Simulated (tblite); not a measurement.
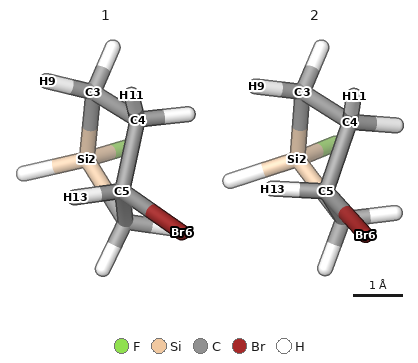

Two geometries of C₄H₈BrFSi, drawn at one scale. One is the start of a relaxation, the other its converged end. A stick model, seen from a free direction.

The calculation used tblite 0.8.0, GFN2-xTB geometry optimisation, gas phase. 

**Which of the two is the end point?**

Structure 1 is the relaxed one. After 67 geometry steps the energy has fallen by 64.0 kJ/mol. The atom that moves furthest after the best rigid fit is the Br atom (0.56 Å). By element the largest moves are Br 0.56 Å, H 0.50 Å, C 0.19 Å, F 0.14 Å, Si 0.10 Å. Some distances before and after: Br–C 1.900 → 1.975 Å, F–Si 1.656 → 1.616 Å, C–H 1.123 → 1.092 Å, H–Si 1.478 → 1.450 Å. Bond angles that change, for instance: Br–C–H 114.8° → 104.7°, F–Si–H 114.5° → 105.2°, C–C–C 100.0° → 109.1°. Among other motions, torsion angles change about C–C by about 25°. Cost: 1.5 s on 1 thread of Intel(R) Xeon(R) Processor @ 2.50GHz (shared host).
